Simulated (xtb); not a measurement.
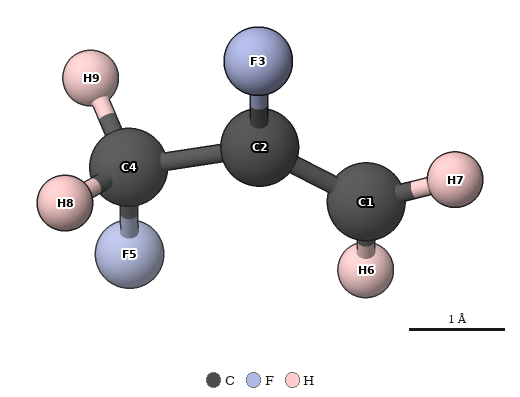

*The structure (ball-and-stick view, seen at a tilt; atoms are numbered from 1 in the order of the input).*

# Frequency calculation, with input and output: C₃H₄F₂

- system: C₃H₄F₂, SMILES C=C(F)CF
- method: GFN2-xTB (xtb 6.7.1)

The geometry was optimised with GFN2-xTB.

### What the program printed
```
* xtb version 6.7.1
   ID    Z sym.   atoms
    1    6 c      1, 2, 4
    2    9 f      3, 5
    3    1 h      6-9

           -------------------------------------------------
          |                Calculation Setup                |
           -------------------------------------------------

          program call               : xtb coord --input xtb.inp --hess --gfn 2 -P 1
          coordinate file            : coord
          omp threads                :                     1

           -------------------------------------------------
          |                 G F N 2 - x T B                 |
           -------------------------------------------------

      * Hamiltonian:
        H0-scaling (s, p, d)           1.850000    2.230000    2.230000
        zeta-weighting                 0.500000
      * Dispersion:
        s8                             2.700000
        a1                             0.520000
        a2                             5.000000
        s9                             5.000000
      * Repulsion:
        kExp                           1.500000    1.000000
        rExp                           1.000000
      * Coulomb:
        alpha                          2.000000
        third order                    shell-resolved
        anisotropic                    true
        a3                             3.000000
        a5                             4.000000
        cn-shift                       1.200000
        cn-exp                         4.000000
        max-rad                        5.000000

          ...................................................
          :                      SETUP                      :
          :.................................................:
          :  # basis functions                  24          :
          :  # atomic orbitals                  24          :
          :  # shells                           14          :
          :  # electrons                        30          :
          :  max. iterations                   250          :
          :  Hamiltonian                  GFN2-xTB          :
          :  restarted?                      false          :
          :  GBSA solvation                  false          :
          :  PC potential                    false          :
          :  electronic temp.          300.0000000     K    :
          :  accuracy                    1.0000000          :
          :  -> integral cutoff          0.2500000E+02      :
          :  -> integral neglect         0.1000000E-07      :
          :  -> SCF convergence          0.1000000E-05 Eh   :
          :  -> wf. convergence          0.1000000E-03 e    :
          :  Broyden damping             0.4000000          :
          :  net charge                          0          :
          :  unpaired electrons                  0          :
          ...................................................

 iter      E             dE          RMSdq      gap      omega  full diag
   1    -18.0073770 -0.180074E+02  0.474E+00    5.61       0.0  T
   2    -18.0306360 -0.232589E-01  0.336E+00    5.34       1.0  T
   3    -18.0413258 -0.106899E-01  0.182E+00    5.41       1.0  T
   4    -18.0495158 -0.819000E-02  0.413E-01    5.36       1.0  T
   5    -18.0498016 -0.285731E-03  0.917E-02    5.37       1.0  T
   6    -18.0498066 -0.507332E-05  0.366E-02    5.37       1.0  T
   7    -18.0498075 -0.839247E-06  0.113E-02    5.37       2.9  T
   8    -18.0498076 -0.711826E-07  0.157E-03    5.37      21.3  T
   9    -18.0498076 -0.625475E-08  0.546E-04    5.37      61.0  T
  10    -18.0498076 -0.636501E-09  0.143E-04    5.37     232.6  T

   *** convergence criteria satisfied after 10 iterations ***

         #    Occupation            Energy/Eh            Energy/eV
      -------------------------------------------------------------
         1        2.0000           -0.8318916             -22.6369
       ...           ...                  ...                  ...
         9        2.0000           -0.5327319             -14.4964
        10        2.0000           -0.5283721             -14.3777
        11        2.0000           -0.5054875             -13.7550
        12        2.0000           -0.4873797             -13.2623
        13        2.0000           -0.4770251             -12.9805
        14        2.0000           -0.4633632             -12.6088
        15        2.0000           -0.4290737             -11.6757 (HOMO)
        16                         -0.2316981              -6.3048 (LUMO)
        17                         -0.0033485              -0.0911
        18                          0.0621058               1.6900
        19                          0.0969345               2.6377
        20                          0.1349074               3.6710
       ...                                ...                  ...
        24                          0.6037032              16.4276
      -------------------------------------------------------------
                  HL-Gap            0.1973757 Eh            5.3709 eV
             Fermi-level           -0.3303859 Eh           -8.9903 eV

 SCC (total)                   0 d,  0 h,  0 min,  0.004 sec
 SCC setup                      ...        0 min,  0.000 sec (  1.899%)
 Dispersion                     ...        0 min,  0.000 sec (  1.208%)
 classical contributions        ...        0 min,  0.000 sec (  0.353%)
 integral evaluation            ...        0 min,  0.001 sec ( 14.895%)
 iterations                     ...        0 min,  0.002 sec ( 51.073%)
 molecular gradient             ...        0 min,  0.001 sec ( 28.058%)
 printout                       ...        0 min,  0.000 sec (  2.332%)

         :::::::::::::::::::::::::::::::::::::::::::::::::::::
         ::                     SUMMARY                     ::
         :::::::::::::::::::::::::::::::::::::::::::::::::::::
         :: total energy             -17.891821288904 Eh    ::
         :: gradient norm              0.000054822253 Eh/a0 ::
         :: HOMO-LUMO gap              5.370864817165 eV    ::
         ::.................................................::
         :: SCC energy               -18.049806310159 Eh    ::
         :: -> isotropic ES            0.025002092934 Eh    ::
         :: -> anisotropic ES         -0.000604151984 Eh    ::
         :: -> anisotropic XC         -0.003385207548 Eh    ::
         :: -> dispersion             -0.003641691968 Eh    ::
         :: repulsion energy           0.157985021256 Eh    ::
         :: add. restraining           0.000000000000 Eh    ::
         :: total charge               0.000000000000 e     ::
         :::::::::::::::::::::::::::::::::::::::::::::::::::::

           -------------------------------------------------
          |                Numerical Hessian                |
           -------------------------------------------------
step length          :   0.00500
SCC accuracy         :  10.00000
Hessian scale factor :   1.00000
frozen atoms in %    :   0.00000    0
RMS gradient         :   0.00005
estimated CPU  time      0.00 min

writing file <hessian>.

 projected vibrational frequencies (cm⁻¹)
eigval :       -0.00    -0.00     0.00     0.00     0.00     0.00
eigval :       80.34   230.21   407.47   429.25   486.75   725.59
eigval :      879.07   883.47   933.63   975.51  1075.36  1182.52
eigval :     1185.61  1320.18  1360.76  1418.63  1743.45  2914.97
eigval :     2927.95  3133.70  3177.52
           -------------------------------------------------
          |                Property Printout                |
           -------------------------------------------------

    * Orbital Energies and Occupations

         #    Occupation            Energy/Eh            Energy/eV
      -------------------------------------------------------------
         1        2.0000           -0.8318909             -22.6369
       ...           ...                  ...                  ...
         3        2.0000           -0.6675321             -18.1645
         4        2.0000           -0.6425818             -17.4855
         5        2.0000           -0.5922815             -16.1168
         6        2.0000           -0.5738439             -15.6151
         7        2.0000           -0.5707796             -15.5317
         8        2.0000           -0.5582727             -15.1914
         9        2.0000           -0.5327311             -14.4964
        10        2.0000           -0.5283716             -14.3777
        11        2.0000           -0.5054861             -13.7550
        12        2.0000           -0.4873792             -13.2623
        13        2.0000           -0.4770236             -12.9805
        14        2.0000           -0.4633624             -12.6087
        15        2.0000           -0.4290734             -11.6757 (HOMO)
        16                         -0.2316979              -6.3048 (LUMO)
        17                         -0.0033481              -0.0911
        18                          0.0621056               1.6900
        19                          0.0969349               2.6377
        20                          0.1349072               3.6710
        21                          0.1784106               4.8548
        22                          0.1843728               5.0170
        23                          0.3860028              10.5037
        24                          0.6037034              16.4276
      -------------------------------------------------------------
                  HL-Gap            0.1973755 Eh            5.3709 eV
             Fermi-level           -0.3303857 Eh           -8.9903 eV

     #   Z          covCN         q      C6AA      α(0)
     1   6 c        2.838    -0.111    30.810     9.096
     2   6 c        2.743     0.161    24.514     8.107
     3   9 f        0.788    -0.225    11.495     4.005
     4   6 c        3.611     0.101    19.387     6.357
     5   9 f        0.785    -0.241    11.667     4.035
     6   1 h        0.926     0.082     1.957     2.188
     7   1 h        0.926     0.077     2.005     2.215
     8   1 h        0.924     0.078     2.001     2.212
     9   1 h        0.924     0.078     2.001     2.212

 Mol. C6AA /au·bohr⁶  :        737.631087
 Mol. C8AA /au·bohr⁸  :      16155.017784
 Mol. α(0) /au        :         40.426402

Wiberg/Mayer (AO) data.
largest (>0.10) Wiberg bond orders for each atom

 ---------------------------------------------------------------------------
     #   Z sym  total        # sym  WBO       # sym  WBO       # sym  WBO
 ---------------------------------------------------------------------------
     1   6 c    3.984 --     2 c    1.901     6 h    0.970     7 h    0.969
     2   6 c    3.885 --     1 c    1.901     4 c    0.998     3 f    0.955
     3   9 f    1.088 --     2 c    0.955
     4   6 c    3.903 --     2 c    0.998     8 h    0.953     9 h    0.953
                             5 f    0.950
     5   9 f    1.009 --     4 c    0.950
     6   1 h    0.993 --     1 c    0.970
     7   1 h    0.994 --     1 c    0.969
     8   1 h    0.994 --     4 c    0.953
     9   1 h    0.994 --     4 c    0.953
 ---------------------------------------------------------------------------

Topologies differ in total number of bonds
Writing topology from bond orders to xtbtopo.mol

molecular dipole:
                 x           y           z       tot (Debye)
 q only:        0.010      -0.010      -0.046
   full:        0.008       0.005       0.049       0.126
molecular quadrupole (traceless):
                xx          xy          yy          xz          yz          zz
 q only:       -3.246       0.720       1.251      -4.540       1.579       1.995
  q+dip:       -4.137       0.864       2.034      -6.911       2.242       2.103
   full:       -4.045       1.055       2.235      -6.161       1.905       1.810

           -------------------------------------------------
          |               Frequency Printout                |
           -------------------------------------------------
 projected vibrational frequencies (cm⁻¹)
eigval :       -0.00    -0.00     0.00     0.00     0.00     0.00
Molecule has the following symmetry elements: (sigma)
It seems to be the Cs point group
eigval :       80.34   230.21   407.47   429.25   486.75   725.59
eigval :      879.07   883.47   933.63   975.51  1075.36  1182.52
eigval :     1185.61  1320.18  1360.76  1418.63  1743.45  2914.97
eigval :     2927.95  3133.70  3177.52
 reduced masses (amu)
   1: 16.56   2: 15.23   3: 15.12   4: 13.15   5: 14.99   6: 13.14   7: 11.44   8: 13.32
   9: 14.01  10:  9.13  11: 13.89  12:  2.40  13:  3.77  14: 12.14  15:  7.02  16:  5.76
  17: 13.56  18:  1.87  19:  9.22  20:  5.74  21:  2.25  22:  1.83  23: 11.57  24:  1.99
  25:  1.45  26:  1.53  27:  2.11
 IR intensities (km·mol⁻¹)
   1:  0.03   2:  0.33   3:  1.03   4:  0.09   5:  0.16   6:  0.02   7: 17.16   8:  8.30
   9:  3.00  10:  0.65  11:  1.00  12:  5.03  13: 39.07  14: 56.63  15: 10.77  16:  2.81
  17:128.72  18:  6.12  19: 81.51  20:  8.93  21:  3.56  22:  6.50  23: 51.37  24: 11.48
  25: 18.04  26: 45.46  27:  9.46
 Raman intensities (Ä⁴*amu⁻¹)
   1:  0.00   2:  0.00   3:  0.00   4:  0.00   5:  0.00   6:  0.00   7:  0.00   8:  0.00
   9:  0.00  10:  0.00  11:  0.00  12:  0.00  13:  0.00  14:  0.00  15:  0.00  16:  0.00
  17:  0.00  18:  0.00  19:  0.00  20:  0.00  21:  0.00  22:  0.00  23:  0.00  24:  0.00
  25:  0.00  26:  0.00  27:  0.00
 output can be read by thermo (or use thermo option).
 writing <g98.out> molden fake output.
 recommended (thermochemical) frequency scaling factor: 1.0
           -------------------------------------------------
          |             Thermodynamic Functions             |
           -------------------------------------------------

cs  symmetry found (for desy threshold:  0.10E+00) used in thermo

          ...................................................
          :                      SETUP                      :
          :.................................................:
          :  # frequencies                          21      :
          :  # imaginary freq.                       0      :
          :  linear?                             false      :
          :  only rotor calc.                    false      :
          :  symmetry                               cs      :
          :  rotational number                       1      :
          :  scaling factor                  1.0000000      :
          :  rotor cutoff                   50.0000000 cm⁻¹ :
          :  imag. cutoff                  -20.0000000 cm⁻¹ :
          :.................................................:

    mode    ω/cm⁻¹     T·S(HO)/kcal·mol⁻¹    T·S(FR)/kcal·mol⁻¹   T·S(vib)
   ------------------------------------------------------------------------
       1     80.34    -1.15758 ( 86.95%)    -0.91556 ( 13.05%)    -1.12601
       2    230.21    -0.55972 ( 99.78%)    -0.60402 (  0.22%)    -0.55981
   ------------------------------------------------------------------------

   temp. (K)  partition function   enthalpy   heat capacity  entropy
                                   cal/mol     cal/K/mol   cal/K/mol   J/K/mol
 298.15  VIB   7.51                 1571.125     11.587      9.171
         ROT  0.869E+05              888.752      2.981     25.582
         INT  0.653E+06             2459.878     14.567     34.753
         TR   0.667E+27             1481.254      4.968     38.962
         TOT                        3941.1315    19.5355    73.7150   308.4236

       T/K    H(0)-H(T)+PV         H(T)/Eh          T*S/Eh         G(T)/Eh
   ------------------------------------------------------------------------
    298.15    0.628059E-02    0.688663E-01    0.350244E-01    0.338419E-01
   ------------------------------------------------------------------------

         :::::::::::::::::::::::::::::::::::::::::::::::::::::
         ::                  THERMODYNAMIC                  ::
         :::::::::::::::::::::::::::::::::::::::::::::::::::::
         :: total free energy         -17.857979356777 Eh   ::
         ::.................................................::
         :: total energy              -17.891821288957 Eh   ::
         :: zero point energy           0.062585717041 Eh   ::
         :: G(RRHO) w/o ZPVE           -0.028743784862 Eh   ::
         :: G(RRHO) contrib.            0.033841932179 Eh   ::
         :::::::::::::::::::::::::::::::::::::::::::::::::::::

           -------------------------------------------------
          | TOTAL ENERGY              -17.891821288957 Eh   |
          | TOTAL ENTHALPY            -17.822954979127 Eh   |
          | TOTAL FREE ENERGY         -17.857979356777 Eh   |
          | GRADIENT NORM               0.000054698477 Eh/α |
          | HOMO-LUMO GAP               5.370859802329 eV   |
           -------------------------------------------------

------------------------------------------------------------------------
------------------------------------------------------------------------
 total:
 *  cpu-time:     0 d,  0 h,  0 min,  0.159 sec
 * ratio c/w:     0.984 speedup
 SCF:
 *  cpu-time:     0 d,  0 h,  0 min,  0.004 sec
 * ratio c/w:     0.987 speedup
 analytical hessian:
 *  cpu-time:     0 d,  0 h,  0 min,  0.143 sec
 * ratio c/w:     0.984 speedup
```

### File vibspectrum
```
$vibrational spectrum
#  mode     symmetry     wave number   IR intensity    selection rules
#                         cm**(-1)      (km*mol⁻¹)        IR
     1                      -0.00         0.00000          -
     2                      -0.00         0.00000          -
     3                       0.00         0.00000          -
     4                       0.00         0.00000          -
     5                       0.00         0.00000          -
     6                       0.00         0.00000          -
     7        a             80.34        17.16385         YES
     8        a            230.21         8.29964         YES
     9        a            407.47         3.00356         YES
    10        a            429.25         0.64847         YES
    11        a            486.75         0.99564         YES
    12        a            725.59         5.03004         YES
    13        a            879.07        39.06648         YES
    14        a            883.47        56.62906         YES
    15        a            933.63        10.77319         YES
    16        a            975.51         2.81445         YES
    17        a           1075.36       128.72145         YES
    18        a           1182.52         6.12121         YES
    19        a           1185.61        81.50523         YES
    20        a           1320.18         8.92777         YES
    21        a           1360.76         3.56126         YES
    22        a           1418.63         6.50081         YES
    23        a           1743.45        51.37086         YES
    24        a           2914.97        11.47766         YES
    25        a           2927.95        18.03656         YES
    26        a           3133.70        45.46361         YES
    27        a           3177.52         9.45639         YES
$end
```

### Standard error
```
normal termination of xtb
```

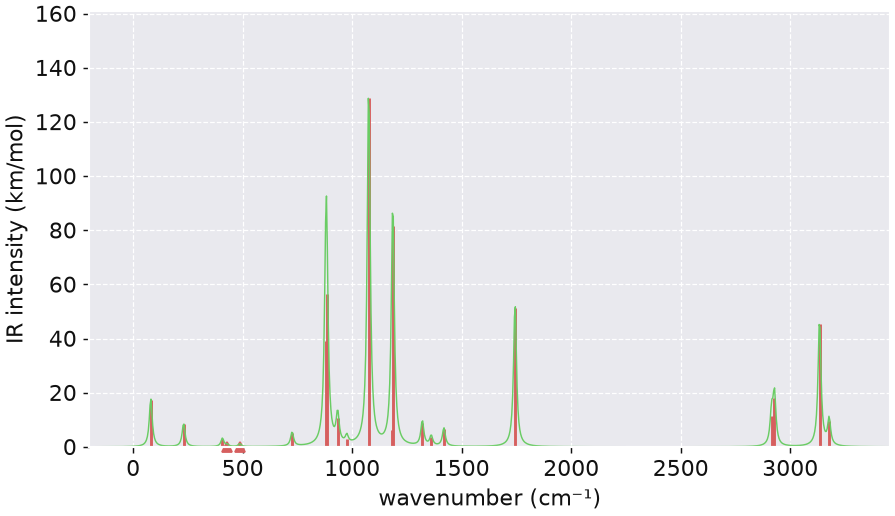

*Harmonic infrared spectrum, unscaled: sticks (degenerate modes added up, dark ones marked on the axis) with a Lorentzian envelope of 16 cm⁻¹ full width, scaled to the tallest stick.*

21 modes from 80 to 3178 cm⁻¹, none imaginary. The strongest line is at 1075 cm⁻¹ (129 km/mol).

This output came from the following input.

### Input (coord)
```
$coord
      1.540769298452     -0.818553768143     -2.033269721052  c
      0.928857082037     -0.252221745854      0.310633180366  c
      2.619991888226     -0.495221628219      2.213360620729  f
     -1.556208360891      0.699689994904      1.286979079915  c
     -3.270038777836      0.947489781626     -0.625215888332  f
      0.176557111824     -0.615653874142     -3.520446386610  h
      3.397481907681     -1.489860076655     -2.506060300172  h
     -2.346491826209     -0.625272580116      2.672885322454  h
     -1.323469691382      2.562109577029      2.169008748584  h
$end
```

### File xtb.inp
```
$hess
   sccacc=10
$end
```

Launched with:
```bash
xtb coord --input xtb.inp --hess --gfn 2 -P 1 | tee out.txt
```

### Results in brief

- outcome: converged
- electrons treated: 30
- total energy: −17.891821 hartree
- dispersion energy: −0.003642 hartree
- basis functions: 24
- HOMO: −11.68 eV
- LUMO: −6.30 eV
- zero-point energy: 0.062586 hartree
- dipole moment: 0.13 D
- wavenumbers, lowest and highest: 80 and 3178 cm⁻¹
- hardware: 1 thread of Intel Xeon @ 2.70GHz, 189 GiB of memory available, shared host
- peak memory: 0.07 GiB

Settings chosen away from the usual ones: method = gfn2-xtb; task = frequencies; x = {"hess_scc_accuracy": 10}; geo = {"prev": "A"}. These settings are looser than, or depart from, a standard set-up, so the numbers are not reference values for this system.
